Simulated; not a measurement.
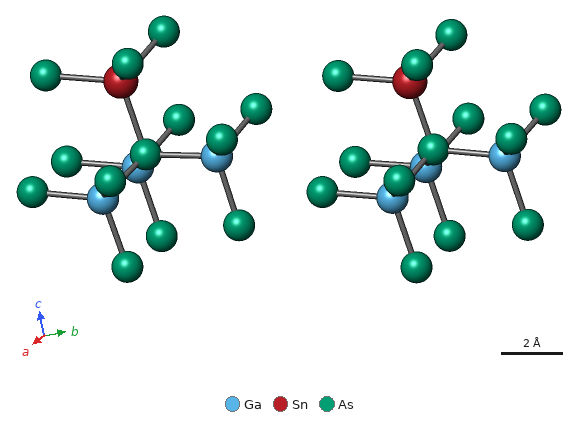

Two geometries of a defect cell of composition Ga$_{63}$SnAs$_{64}$ (cell charge +2), drawn at one scale. One is the start of a relaxation, the other its converged end. Style: ball-and-stick. Shown: the atoms within 4.2 Å of the atom that moves most (axes of the cell of the calculation (origin shifted)), slightly off an axis.

The calculation used DFT, PBEsol, PAW, plane waves. Set-up: plane-wave cutoff 420 eV; k-point mesh 1 × 1 × 1; mesh shifted by (0.25, 0.25, 0.25); collinear spin; atoms relaxed in a fixed cell; force threshold 0.03 eV/Å; at most 80 steps.

Which of the two is the end point?

The left one is the relaxed one. The atom that moves furthest is an As atom (0.18 Å roughly along [1 1 −3]). By element the largest moves are As 0.18 Å, Ga 0.11 Å, Sn 0.02 Å. The lattice vectors keep their values. Some distances before and after: As–Sn 2.413 → 2.597 Å, As–Sn 2.437 → 2.599 Å, As–Sn 2.459 → 2.597 Å, As–Sn 2.482 → 2.597 Å. Bond angles that change, for instance: Ga–As–Ga 107.6° → 112.4°, As–Ga–As 110.1° → 105.5°, Ga–As–Sn 110.7° → 106.3°. After 3 geometry steps the energy has fallen by 1.312 eV per cell of the calculation. Largest force component: 1.6 eV/Å at the start, 0.012 eV/Å at the end. The program noted that the starting moments weren't kept.

Limits of the set-up: the cell is charged, on a uniform background, and energies carry no finite-size correction.

The PBEsol relaxation behind this (128 atoms in its input) took 15 s of wall time on one NVIDIA GB200 GPU, with 8 threads of Arm Neoverse V2. Command: `dft run in.yaml --threads 8 --pin off --max-ram 118750MiB --runs-dir r --events-out ev --progress --plain --backend cuda --devices 0, --max-vram 170GiB`. The host was shared, so the time is rough. The program was a development build.
